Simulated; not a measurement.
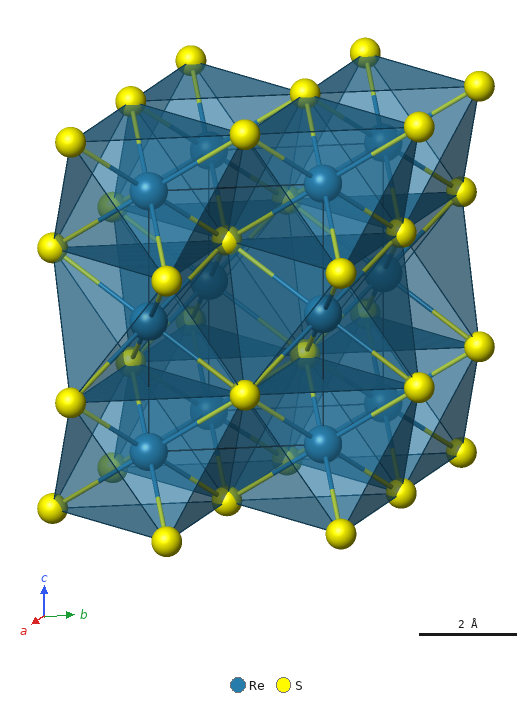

Figure 1. The structure as given in the input (polyhedral view of the cell of the calculation, seen slightly off an axis; polyhedra are completed across the faces of the cell).

# Single-point calculation of ReS

- system: ReS (P6₃/mmc, 4 atoms in the cell)
- method: DFT PBEsol, scalar-relativistic, plane waves, PAW, no spin polarisation

The structure was built on a prototype by a generator; it need not be a known phase. It belongs to a series of runs on one base structure; here: volume nm: 1.12 V/V0.

### Input
```yaml
crystal:
  lattice:
    - [3.6647372217, 0.0, 0.0]
    - [-1.8323686109, 3.1737555322, 0.0]
    - [0.0, 0.0, 5.5635785063]
  atoms:
    - { symbol: Re, position: [0.0, 0.0, 0.0] }
    - { symbol: Re, position: [0.0, 0.0, 0.5] }
    - { symbol: S, position: [0.3333333333, 0.6666666667, 0.25] }
    - { symbol: S, position: [0.6666666667, 0.3333333333, 0.75] }
basis:
  ecutwfc: 420
kpoints:
  mp_grid: { grid: [12, 12, 8] }
hamiltonian:
  xc: pbesol
scf:
  occupations: { method: gaussian, width: 0.1 }
  lower_state_search: "off"
output:
  forces: true
  stress: true
  eigenvalues: true
```

Run on 1 thread of Arm Neoverse V2, 24 GiB of memory available, shared host.

Command:
```bash
dft run input.yaml --threads 1 --pin off --max-ram 2560MiB --backend cpu --events-out ev --progress --plain --runs-dir out
```

### Output
```
Engine: dft, aarch64-unknown-linux-gnu
Pseudopotentials: kind: paw
Pseudopotential: Re, paw, valence charge 15, recommended cutoff 420 eV (normal), Re.paw
Pseudopotential: S, paw, valence charge 6, recommended cutoff 420 eV (normal), S.paw
Functional definition: PBEsol
  exchange = pbesol_x
  correlation = pbesol_c
Crystal: 4 atoms, lattice volume = 64.710 Å³
Basis set: ecut = 420 eV, 1267 PW (Γ), exchange–correlation on 50×50×80 points (8 copies of the dense FFT grid, shifted against one another)
Bands: 26, of which v1, the nominal top of the filled ones, is band 21 counted from 1 (20 counted from 0)
Symmetry: 24 space group operations
Space group: P63/mmc (ITA 194), of the structure as read, at distance tolerance 4.0e-5 Å
k-points: 95 of 1152
Non-local potential: Re, projectors of the file, l = 0: 3, l = 1: 2, l = 2: 2, l = 3: 1
Non-local potential: S, projectors of the file, l = 0: 2, l = 1: 2, l = 2: 2
PAW form: soft (Blöchl's): semilocal exchange-correlation on the pseudo side does not see the compensation charge
PAW frozen core: Re, regenerated for the run's functional, and the local potential with it (the file was generated under x = pbe(κ = 0.804, μ = 0.2195149727645171), c = pbe(β = 0.06672455060314922))
PAW frozen core: S, regenerated for the run's functional, and the local potential with it (the file was generated under x = pbe(κ = 0.804, μ = 0.2195149727645171), c = pbe(β = 0.06672455060314922))
PAW one-centre angular grid: Re, 590 points (default); XC on 64 Gauss nodes
PAW one-centre angular grid: S, 110 points (default); XC on 64 Gauss nodes
Initial density: superposition of atomic densities (neutral atoms: chi_scale 0, normalization atom), corrected by the library's trained network
Initial wavefunctions: pseudopotential atomic-orbital guess
Functional: x = pbesol(κ = 0.804, μ = 0.12345679012345678), c = pbesol(β = 0.046)
SCF iter   1: F=—  HF=-23242.484417 eV  |F-HF|=—  |Δ(HF+E_count)|=         —  Δρ=8.19e-3  dr2=2.70e-2  ethr=1.77e-3  ⟨swp⟩=5.1  Hψ=10369  notcnv=0
preconditioner: auto → Kerker (q_TF=auto, 2.539 Å⁻¹)  [metal: Δε(μ)=0.017 eV  Ē_g=7.273 eV  σ=0.100 eV  W_gap=0.10  n_scr=22 (ndim 8)  ℏωp=23.5 eV  f_vac=0.000  D(μ)=2.76/eV (n_scr^D=22)]
SCF iter   2: F=—  HF=-23242.481144 eV  |F-HF|=—  |Δ(HF+E_count)|=   3.27e-3  Δρ=4.60e-3  dr2=9.16e-3  ethr=6.43e-5  ⟨swp⟩=1.4  Hψ=3277  notcnv=0
SCF iter   3: F=—  HF=-23242.479111 eV  |F-HF|=—  |Δ(HF+E_count)|=   2.03e-3  Δρ=4.41e-4  dr2=1.09e-4  ethr=2.18e-5  ⟨swp⟩=2.1  Hψ=3441  notcnv=0
SCF iter   4: F=—  HF=-23242.479119 eV  |F-HF|=—  |Δ(HF+E_count)|=   7.91e-6  Δρ=1.40e-4  dr2=1.31e-5  ethr=2.60e-7  ⟨swp⟩=2.4  Hψ=3601  notcnv=0
SCF iter   5: F=—  HF=-23242.479156 eV  |F-HF|=—  |Δ(HF+E_count)|=   3.71e-5  Δρ=4.17e-5  dr2=1.44e-6  ethr=3.11e-8  ⟨swp⟩=1.5  Hψ=3028  notcnv=0
SCF iter   6: F=-23242.479156 eV  HF=-23242.479156 eV  |F-HF|=1.20e-8  |Δ(HF+E_count)|=   4.23e-7  Δρ=1.04e-5  dr2=6.93e-8  ethr=2.38e-10  ⟨swp⟩=4.2  Hψ=9874  notcnv=0
SCF 1 converged in 6 iterations: F = -23242.479156 eV  dr2 = 6.93e-8
  greatest PAW one-centre occupation: 0.999 electrons in one spin orbital (limit 2), on the Re atom at site 1 (counted from 0), in its partial waves of l = 0
SCF converged after 6 iterations
Free energy (F): -23242.479156 eV
Harris-Foulkes:  -23242.479156 eV  (|F-HF|=1.20e-8)
Internal energy: -23242.464758 eV  (E = F + TS)
E sigma→0 (E₀):  -23242.471957 eV
Entropy (-TS):   -0.014398 eV (-3.600 meV/atom)
Fermi energy:    15.910275 eV
--- Per-component energies (eV) ---
  E_band       = -303.106707
  E_kinetic    = 1292.555832
  E_local      = -2467.925439  (includes V_loc(G=0)·N_el)
  E_nonlocal   = 164.264640
  E_hartree    = 893.418987
  E_xc         = -990.073913
  E_vxc        = -777.530658  (∫ρ·V_xc dr)
  E_paw        = -18231.548693  (= ΣΔE_a)
  E_vpaw       = -301.315055  (= ΣTr[D̂ρ^β])
  E_aug_tail   = -0.000144  (compensation charges beyond the density's cutoff)
  E_ewald      = -3903.746449
  E_core_change = 0.590422  (= ΣΔE_core)
  E_smearing   = -0.014398  (= −TS)
  E_closure    = -0.000000  (closes the sum)
  Σ components = -23242.479156   (vs F -23242.479156, Δ=0.00e0)
--- Forces (eV/Å), atoms counted from 1 ---
  atom   1  Re     0.00000000     0.00000000     0.00000000
  atom   2  Re     0.00000000     0.00000000     0.00000000
  atom   3  S      0.00000000     0.00000000     0.00000000
  atom   4  S     -0.00000000    -0.00000000     0.00000000
  max |Σ_I F_I| component: 1.05e-30 eV/Å
--- Stress (GPa, compression-positive) ---
      -18.710179      -0.000000       0.000000
       -0.000000     -18.710179       0.000000
        0.000000       0.000000     -25.751519
  P = ⅓ Tr σ = -21.0573 GPa (-210.573 kbar)
--- Band table (eV; the first three rows and the last of 95) ---
  k-point 0: bands = ["-64.1980", "-64.1631", "-26.5623", "-26.0519", "-26.0519", "-25.9855", "-25.9855", "-25.9573", "-0.3220", "1.8317", "7.4177", "9.2969", "9.2969", "11.3206", "12.8220", "12.8220", "13.1263", "13.1263", "13.4082", "13.8633", "13.8633", "16.6580", "16.6580", "17.8272", "18.2264", "19.6579"]
  k-point 1: bands = ["-64.1967", "-64.1645", "-26.5401", "-26.0493", "-26.0493", "-25.9881", "-25.9881", "-25.9811", "-0.2601", "1.7104", "7.6139", "9.3670", "9.3670", "11.3844", "12.3485", "12.3485", "13.1697", "13.2025", "13.2025", "14.3434", "14.3434", "16.5025", "16.5025", "17.7440", "18.1868", "19.8595"]
  k-point 2: bands = ["-64.1929", "-64.1683", "-26.4766", "-26.0489", "-26.0422", "-26.0422", "-25.9953", "-25.9953", "-0.0790", "1.3970", "8.1493", "9.5756", "9.5756", "11.3211", "11.6312", "11.6312", "12.9169", "13.4277", "13.4277", "14.8895", "14.8895", "16.3544", "16.3544", "16.6824", "19.0367", "19.5278"]
  k-point 94: bands = ["-64.1793", "-64.1793", "-26.2568", "-26.2568", "-26.0549", "-26.0549", "-26.0530", "-26.0530", "1.4322", "1.4322", "8.8336", "8.8336", "9.1847", "9.1847", "10.2428", "10.2428", "14.4710", "14.4710", "14.7011", "14.7011", "16.3604", "16.3604", "16.5432", "16.5432", "19.8498", "19.8498"]
```

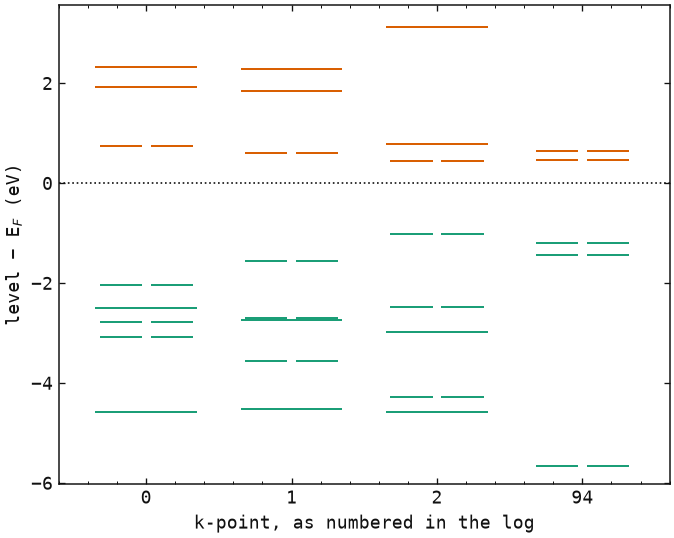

Figure 2. Kohn–Sham levels near the Fermi level (dotted) at the few k-points that the log prints; levels within 0.02 eV of each other stand side by side. The system is metallic on the full mesh.

### Results in brief

| quantity | value |
| --- | --- |
| outcome | converged |
| space group (tolerance 0.01 Å) | P6₃/mmc (194) |
| electrons treated | 42 |
| free energy | −23242.4792 eV |
| Fermi energy | 15.910 eV |
| gap on the k-point mesh | none (metallic) |
| pressure | −21.06 GPa |
| largest force (length of the vector) | under 0.001 eV/Å |
| wall time | 6 s |
| peak memory | 0.39 GiB |

### Remarks

Spin–orbit coupling is left out, which matters for Re. The cell is under a tension of 21 GPa at this level, so it is not at its equilibrium volume.
